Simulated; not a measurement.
# Barriers and T(E) in SiC/Be2C/ZrN, part 3 of 6

Wanted: barrier heights, local density of states and T(E) for SiC/Be2C/ZrN. The semiconductor is SiC zinc blende(111), undoped, with its far face capped by hydrogen, and the metal is ZrN rock salt(111), with Be2C fluorite(111) between them (whole trilayers). After relaxation the nearest pair at the metal is Zr–Be at 2.57 Å, at a slant. The common net has a side of 3.079 Å, which strains the semiconductor by -0.6 %, the layer between by +0.6 % and the metal by -5.3 %, against typed lattice constants near PBE's. The first steps treat the bulk crystals alone.

PBE DFT, plane waves, PAW files (the session's first sound run).

So far: Starting point; The strained electrode, electrode SiC zinc blende(111); The strained electrode, electrode ZrN rock salt(111).

**4. Relaxation**

System of this step: SiC/Be2C/ZrN. The cell holds 21 atoms: 6 C, 3 Si, 6 Be, 3 Zr, 2 N and 1 H. Cell: a = 3.079 Å, b = 3.079 Å, c = 36.715 Å, α = 90.0°, β = 90.0°, γ = 120.0°. Vacuum lies along c.

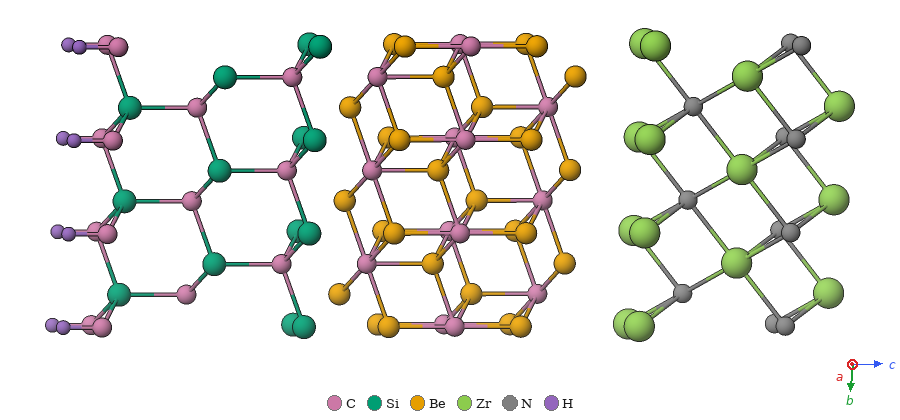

The cell of this step (carbon pink, silicon teal, beryllium orange, zirconium green, nitrogen grey, hydrogen purple). Bonds to atoms that aren't drawn are left out. 1×3×1 cells are drawn. Some periodic images of atoms are drawn too.

The bonds at the contact set its dipole, and with it the barrier heights, so the interface is relaxed first in a short slab. The dipole correction removes the field between the unlike outer faces.

Contents of input.yaml:

```yaml
crystal:
  lattice:
    - [3.079, 0.0, 0.0]
    - [-1.5395, 2.6664922183, 0.0]
    - [0.0, 0.0, 36.7148789227]
  atoms:
    - { symbol: C, position: [0.0, 0.0, 0.2178953121] }
    - { symbol: Si, position: [0.33333333, 0.66666667, 0.2351849988] }
    - { symbol: C, position: [0.33333333, 0.66666667, 0.2870540591] }
    - { symbol: Si, position: [0.66666667, 0.33333333, 0.3043437458] }
    - { symbol: C, position: [0.66666667, 0.33333333, 0.3562128061] }
    - { symbol: Si, position: [0.0, 0.0, 0.3735024929] }
    - { symbol: Be, position: [0.33333333, 0.66666667, 0.4049646027] }
    - { symbol: C, position: [0.66666667, 0.33333333, 0.4219201281] }
    - { symbol: Be, position: [0.0, 0.0, 0.4388756536] }
    - { symbol: Be, position: [0.66666667, 0.33333333, 0.4727867044] }
    - { symbol: C, position: [0.0, 0.0, 0.4897422298] }
    - { symbol: Be, position: [0.33333333, 0.66666667, 0.5066977552] }
    - { symbol: Be, position: [0.0, 0.0, 0.540608806] }
    - { symbol: C, position: [0.33333333, 0.66666667, 0.5575643315] }
    - { symbol: Be, position: [0.66666667, 0.33333333, 0.5745198569] }
    - { symbol: Zr, position: [0.0, 0.0, 0.6320247146] }
    - { symbol: "N", position: [0.33333333, 0.66666667, 0.669544708] }
    - { symbol: Zr, position: [0.66666667, 0.33333333, 0.7070647013] }
    - { symbol: "N", position: [0.0, 0.0, 0.7445846946] }
    - { symbol: Zr, position: [0.33333333, 0.66666667, 0.7821046879] }
    - { symbol: H, position: [0.0, 0.0, 0.1879347066] }
kpoints:
  mp_grid: { grid: [8, 8, 1] }
scf:
  occupations: { method: fermi_dirac, width: 0.1 }
  max_iter: 150
hamiltonian:
  xc: pbe
efield:
  axis: 3
  dipole_correction: true
relax:
  f_tol: 0.04
  max_steps: 60
output:
  forces: true
```

Launch:

```sh
dft run input.yaml --threads 4 --pin off --max-ram 16384MiB --backend cpu --events-out ev --progress --plain --runs-dir out
```

Numbers of over 12 decimals in the logs are rounded to 6 here.

What it wrote:

```text
[...]
Crystal: 21 atoms, lattice volume = 301.434 Å³
Basis set: ecut = 420 eV, 5871 PW (Γ), exchange–correlation on 48×48×500 points (8 copies of the dense FFT grid, shifted against one another)
Bands: 69, of which v1, the nominal top of the filled ones, is band 48 counted from 1 (47 counted from 0)
Symmetry: 6 space group operations
[...]
k-points: 10 of 64 (time reversal used)
[...]
SCF iter   1: F=—  HF=-17308.092894 eV  |F-HF|=—  |Δ(HF+E_count)|=         —  Δρ=9.28e-3  dr2=6.86e0  ethr=1.77e-3  p=-0.153 e·Å  D=-9.21e-2 V/Å  ΔV_dip=3.38 eV  dr2_dipole=1.96e0  V_vac-E_F(+/−)=5.37/1.99 eV  ⟨swp⟩=10.9  Hψ=4444  notcnv=0  defer=32
efield: sawtooth ramp at fractional position 0.9350 (placed from the atoms, in the widest stretch of the axis that holds none; the zero of the levels goes with the place), width 0.1000; the density the first Hamiltonian is built on has a dipole p = -0.153 e·Å; the dipole correction subtracts the counter field D = -9.21e-2 V/Å, which shifts the + side's vacuum level by +3.38 eV against the − side's; the planar-averaged density in the ramp window peaks in size at 4.2e-4 e/Å³
[...]
SCF iter   2: F=—  HF=-17308.030112 eV  |F-HF|=—  |Δ(HF+E_count)|=   6.28e-2  Δρ=8.47e-3  dr2=1.60e0  ethr=1.77e-3  p=0.026 e·Å  D=1.54e-2 V/Å  ΔV_dip=-0.56 eV  dr2_dipole=8.23e-1  V_vac-E_F(+/−)=4.55/5.12 eV  ⟨swp⟩=3.3  Hψ=1132  notcnv=0  defer=65
[...]
SCF iter   9: F=-17307.848534 eV  HF=-17307.848571 eV  |F-HF|=3.70e-5  |Δ(HF+E_count)|=   1.40e-5  Δρ=2.80e-5  dr2=2.36e-5  ethr=4.21e-8  p=-0.055 e·Å  D=-3.31e-2 V/Å  ΔV_dip=1.22 eV  dr2_dipole=1.48e-5  V_vac-E_F(+/−)=4.48/3.26 eV  ⟨swp⟩=4.0  Hψ=2531  notcnv=0
WARN: efield: at this solve's end the planar-averaged density reaches 7.83e-5 e/Å³ inside the ramp window [0.9078, 0.0623] (bound 1e-5 e/Å³); the window's nearer edge stands 4.61 Å from this solve's nearest atom along the axis. Its work functions, free energy, forces, stress, dipole, levels and responses can be off, and this figure does not tell by how much. A short vacuum, a low `basis.ecutwfc` or `basis.ecutrho_ratio` and negative occupations (`scf.occupations.method`) can put density there. See the manual's quickstart, § The vacuum guard
SCF 1 converged in 9 iterations: F = -17307.848534 eV  dr2 = 2.36e-5
[...]
relax step   1: F+E_penalty+E_count = -17307.84853383 eV  Δ(F+E_penalty+E_count) = +0.000e0 eV  max|allowed force component| = 4.389e0 eV/Å  Δτ_max = 0.0000 Å  (9 SCF iters, dr2 threshold 4.00e-5 eV, accepted)
[...]
SCF iter   1: F=—  HF=-17310.156166 eV  |F-HF|=—  |Δ(HF+E_count)|=         —  Δρ=1.68e-2  dr2=3.44e0  ethr=3.10e-3  p=-0.055 e·Å  D=-3.31e-2 V/Å  ΔV_dip=1.22 eV  dr2_dipole=2.19e0  V_vac-E_F(+/−)=4.52/3.31 eV  ⟨swp⟩=5.2  Hψ=2416  notcnv=0  defer=32
efield: sawtooth ramp at fractional position 0.9350 (handed on by an earlier solve), width 0.1000; the density the first Hamiltonian is built on has a dipole p = -0.055 e·Å; the dipole correction subtracts the counter field D = -3.31e-2 V/Å, which shifts the + side's vacuum level by +1.22 eV against the − side's; the planar-averaged density in the ramp window peaks in size at 6.6e-5 e/Å³
[...]
SCF iter   2: F=—  HF=-17309.916041 eV  |F-HF|=—  |Δ(HF+E_count)|=   2.40e-1  Δρ=8.03e-3  dr2=4.10e-1  ethr=3.10e-3  p=-0.039 e·Å  D=-2.34e-2 V/Å  ΔV_dip=0.86 eV  dr2_dipole=8.03e-3  V_vac-E_F(+/−)=4.44/3.58 eV  ⟨swp⟩=2.5  Hψ=1234  notcnv=0  defer=73
[...]
SCF iter   7: F=-17309.820910 eV  HF=-17309.820923 eV  |F-HF|=1.38e-5  |Δ(HF+E_count)|=   6.44e-6  Δρ=3.90e-5  dr2=1.79e-5  ethr=1.05e-7  p=-0.059 e·Å  D=-3.53e-2 V/Å  ΔV_dip=1.30 eV  dr2_dipole=2.55e-7  V_vac-E_F(+/−)=4.48/3.18 eV  ⟨swp⟩=3.6  Hψ=2498  notcnv=0
[...]
SCF 2 converged in 7 iterations: F = -17309.820910 eV  dr2 = 1.79e-5
relax step   2: F+E_penalty+E_count = -17309.82090953 eV  Δ(F+E_penalty+E_count) = -1.972e0 eV  max|allowed force component| = 3.456e0 eV/Å  Δτ_max = 0.1950 Å  (7 SCF iters, dr2 threshold 1.00e-4 eV, accepted)
[...]
SCF iter   7: F=-17310.909248 eV  HF=-17310.909320 eV  |F-HF|=7.18e-5  |Δ(HF+E_count)|=   8.00e-6  Δρ=8.52e-5  dr2=6.42e-5  ethr=1.05e-7  p=-0.057 e·Å  D=-3.42e-2 V/Å  ΔV_dip=1.25 eV  dr2_dipole=1.56e-5  V_vac-E_F(+/−)=4.48/3.23 eV  ⟨swp⟩=3.9  Hψ=2542  notcnv=0
[...]
SCF 3 converged in 7 iterations: F = -17310.909248 eV  dr2 = 6.42e-5
relax step   3: F+E_penalty+E_count = -17310.90924835 eV  Δ(F+E_penalty+E_count) = -1.088e0 eV  max|allowed force component| = 1.558e0 eV/Å  Δτ_max = 0.1948 Å  (7 SCF iters, dr2 threshold 1.00e-4 eV, accepted)
[...]
relax step   4: F+E_penalty+E_count = -17311.34468774 eV  Δ(F+E_penalty+E_count) = -4.354e-1 eV  max|allowed force component| = 8.013e-1 eV/Å  Δτ_max = 0.1931 Å  (7 SCF iters, dr2 threshold 1.00e-4 eV, accepted)
[...]
relax step   5: F+E_penalty+E_count = -17311.48728189 eV  Δ(F+E_penalty+E_count) = -1.426e-1 eV  max|allowed force component| = 1.660e-1 eV/Å  Δτ_max = 0.2000 Å  (7 SCF iters, dr2 threshold 1.00e-4 eV, accepted)
[...]
relax step   6: F+E_penalty+E_count = -17311.50563114 eV  Δ(F+E_penalty+E_count) = -1.835e-2 eV  max|allowed force component| = 1.155e-1 eV/Å  Δτ_max = 0.0807 Å  (8 SCF iters, dr2 threshold 1.72e-6 eV, accepted)
[...]
relax step   7: F+E_penalty+E_count = -17311.50633269 eV  Δ(F+E_penalty+E_count) = -7.016e-4 eV  max|allowed force component| = 2.398e-1 eV/Å  Δτ_max = 0.0450 Å  (9 SCF iters, accepted)
[...]
relax step   8: F+E_penalty+E_count = -17311.50867763 eV  Δ(F+E_penalty+E_count) = -2.345e-3 eV  max|allowed force component| = 7.090e-2 eV/Å  Δτ_max = 0.0248 Å  (5 SCF iters, dr2 threshold 2.78e-5 eV, accepted)
SCF iter   1: F=—  HF=-17311.510971 eV  |F-HF|=—  |Δ(HF+E_count)|=         —  Δρ=8.96e-4  dr2=2.02e-2  ethr=2.36e-4  p=-0.066 e·Å  D=-3.94e-2 V/Å  ΔV_dip=1.44 eV  dr2_dipole=5.50e-3  V_vac-E_F(+/−)=4.50/3.05 eV  ⟨swp⟩=2.0  Hψ=1253  notcnv=0  defer=76
[...]
SCF iter   8: F=-17311.509512 eV  HF=-17311.509513 eV  |F-HF|=8.62e-8  |Δ(HF+E_count)|=   3.38e-8  Δρ=2.14e-6  dr2=7.41e-8  ethr=1.05e-10  p=-0.066 e·Å  D=-3.94e-2 V/Å  ΔV_dip=1.45 eV  dr2_dipole=3.92e-8  V_vac-E_F(+/−)=4.50/3.05 eV  ⟨swp⟩=5.0  Hψ=2383  notcnv=0
[...]
SCF 9 converged in 8 iterations: F = -17311.509512 eV  dr2 = 7.41e-8
relax step   9: F+E_penalty+E_count = -17311.50951249 eV  Δ(F+E_penalty+E_count) = -8.349e-4 eV  max|allowed force component| = 9.993e-3 eV/Å  Δτ_max = 0.0128 Å  (8 SCF iters, accepted)
SCF converged after 8 iterations
Free energy (F): -17311.509512 eV
[...]
Internal energy: -17311.356805 eV  (E = F + TS)
E sigma→0 (E₀):  -17311.433159 eV
Entropy (-TS):   -0.152707 eV (-7.272 meV/atom)
Fermi energy:    6.863555 eV
Dipole field:    D = -0.039648 V/Å  (p = -0.066047 e·Å, saw-weighted, corrected)
Work function:   Φ+ = 4.4994 eV   Φ− = 3.0453 eV
Levels:          The Fermi level and band energies are counted from a zero that moves with the ramp; work functions are not
Vacuum region:   at the solve's end the planar-averaged density reaches 9.00e-5 e/Å³ inside the ramp window [0.9078, 0.0623] (bound 1e-5 e/Å³)
[...]
--- Forces (eV/Å), atoms counted from 1 ---
  atom   1  C      0.00000000    -0.00000000     0.00061717
  atom   2  Si     0.00000000     0.00000000    -0.00062566
  atom   3  C      0.00000000    -0.00000000     0.00058248
  atom   4  Si     0.00000000     0.00000000     0.00179504
  atom   5  C      0.00000000    -0.00000000    -0.00198906
  atom   6  Si     0.00000000     0.00000000    -0.00170450
  atom   7  Be     0.00000000    -0.00000000     0.00133975
  atom   8  C      0.00000000     0.00000000    -0.00496332
  atom   9  Be     0.00000000     0.00000000     0.00999139
  atom  10  Be     0.00000000    -0.00000000    -0.00169348
  atom  11  C     -0.00000000     0.00000000     0.00080076
  atom  12  Be     0.00000000     0.00000000    -0.00540727
  atom  13  Be     0.00000000    -0.00000000    -0.00241460
  atom  14  C      0.00000000     0.00000000     0.00726871
  atom  15  Be     0.00000000     0.00000000    -0.00927360
  atom  16  Zr     0.00000000    -0.00000000     0.00379285
  atom  17  N      0.00000000    -0.00000000    -0.00040981
  atom  18  Zr    -0.00000000    -0.00000000    -0.00216526
  atom  19  N      0.00000000    -0.00000000    -0.00087630
  atom  20  Zr    -0.00000000     0.00000000     0.00530860
  atom  21  H      0.00000000     0.00000000     0.00000094
  max |Σ_I F_I| component: 2.52e-5 eV/Å
--- Relaxed structure (9 steps of the walk, 9 accepted, 0 SCFs on fresh bases) ---
  F+E_penalty+E_count = -17311.50951249 eV   max|allowed force component| = 9.993e-3 eV/Å
  atoms:
    - { symbol: C, position: [-6.294921066705599e-17, 1.7175769146483383e-17, 0.200385] }
    - { symbol: Si, position: [0.333333, 0.666667, 0.216742] }
    - { symbol: C, position: [0.333333, 0.666667, 0.268370] }
    - { symbol: Si, position: [0.666667, 0.333333, 0.285642] }
    - { symbol: C, position: [0.666667, 0.333333, 0.337369] }
    - { symbol: Si, position: [-6.565110735053766e-17, 1.64037986654821e-17, 0.354477] }
    - { symbol: Be, position: [0.333333, 0.666667, 0.416459] }
    - { symbol: C, position: [0.666667, 0.333333, 0.435213] }
    - { symbol: Be, position: [-1.6455014583409832e-17, 3.04598251703898e-17, 0.447435] }
    - { symbol: Be, position: [0.666667, 0.333333, 0.484702] }
    - { symbol: C, position: [-5.105116950520023e-18, 3.370265306549785e-17, 0.504666] }
    - { symbol: Be, position: [0.333333, 0.666667, 0.517903] }
    - { symbol: Be, position: [-7.774200736449597e-18, 3.2940057698089236e-17, 0.554036] }
    - { symbol: C, position: [0.333333, 0.666667, 0.575542] }
    - { symbol: Be, position: [0.666667, 0.333333, 0.584466] }
    - { symbol: Zr, position: [-2.644080420104125e-17, 2.7606742422487906e-17, 0.634985] }
    - { symbol: N, position: [0.333333, 0.666667, 0.673034] }
    - { symbol: Zr, position: [0.666667, 0.333333, 0.711261] }
    - { symbol: N, position: [-2.592008361704041e-17, 2.7755519732202476e-17, 0.747837] }
    - { symbol: Zr, position: [0.333333, 0.666667, 0.784329] }
    - { symbol: H, position: [-6.321010944548555e-17, 1.7101226638360462e-17, 0.170278] }
```

It took 51 s on 4 threads of Arm Neoverse V1, shared host; peak memory 0.86 GiB; 3.3 min of CPU time.

The steps of the relaxation:

```
step  energy less that of the first step (eV)  largest force component (eV/Å)
   1                                   0.0000                          4.3888
   2                                  -1.9724                          3.4558
   3                                  -3.0607                          1.5584
   4                                  -3.4962                          0.8013
   5                                  -3.6387                          0.1660
   6                                  -3.6571                          0.1155
   7                                  -3.6578                          0.2398
   8                                  -3.6601                          0.0709
   9                                  -3.6610                          0.0100
```

Forces are held to the 6 operations that the run works with; a distortion that breaks them can't arise in this run.

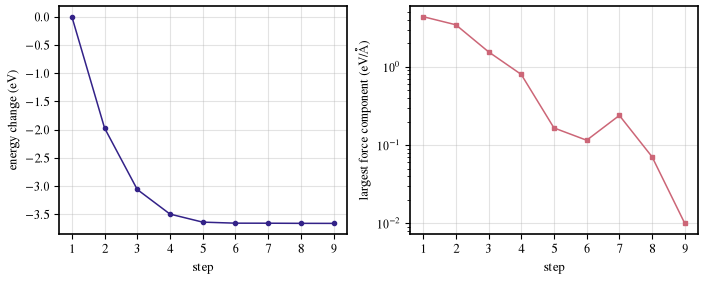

Energy and largest force along the relaxation.

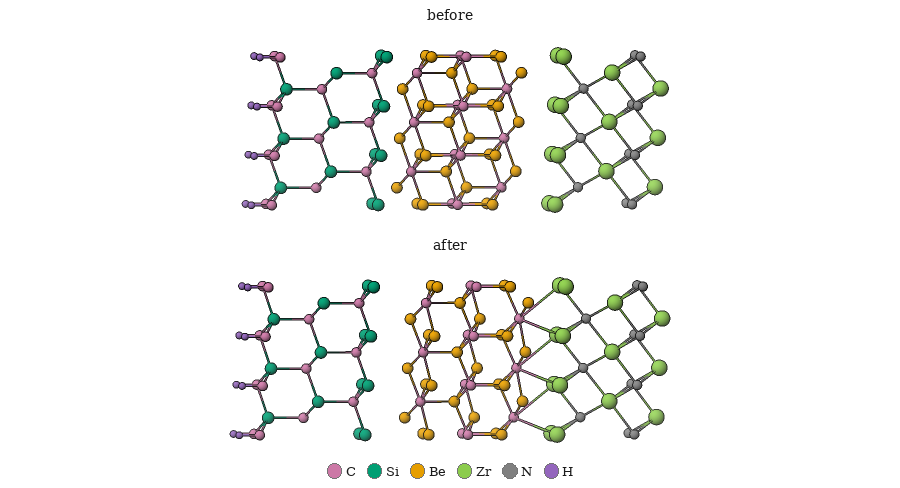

Before and after, at one scale. Bonds to atoms that aren't drawn are left out.

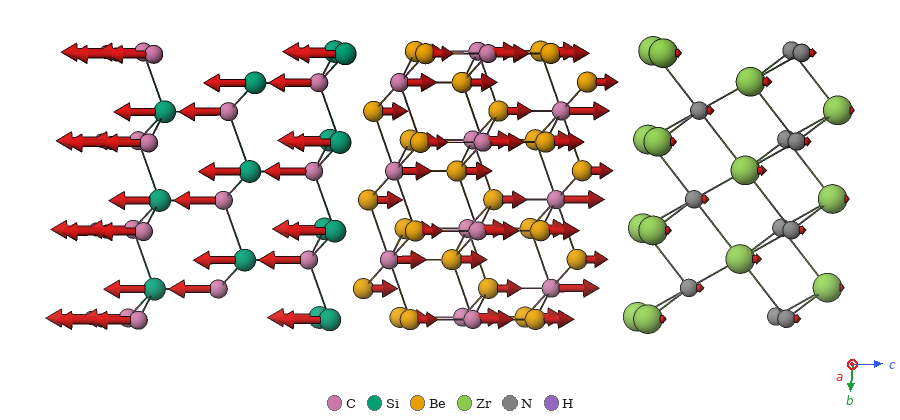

Displacements in the relaxation, exaggerated; the longest in the cell stands for 0.70 Å. Bonds to atoms that aren't drawn are left out. 1×3×1 cells are drawn. Some periodic images of atoms are drawn too.

The atoms that moved most (Å):

```
atom     dx     dy      dz  length
 Si6  0.000  0.000  -0.699   0.699
  C5  0.000  0.000  -0.692   0.692
 Si4  0.000  0.000  -0.687   0.687
  C3  0.000  0.000  -0.686   0.686
 Si2  0.000  0.000  -0.677   0.677
 C14  0.000  0.000   0.660   0.660
 H21  0.000  0.000  -0.648   0.648
  C1  0.000  0.000  -0.643   0.643
```

This step gave:

- free energy: -17311.5095 eV
- Fermi energy: 6.864 eV

The largest force component on a free atom ends at 0.0100 eV/Å. At one or more of this run's solves the program warned of density in the dipole ramp over its bound, where dipole, forces and levels can be off.

(Continued in part 4 of 6.)

[Logs are printed without paths, hosts, clocks, repeated set-up lines and the standing remarks that a program may print on its own settings, such as how far it seeks lower states.]

[Hosts, paths, dates, database ids (printed as entryN), source tags and the programs' standing remarks are cut or masked in the printed files.]
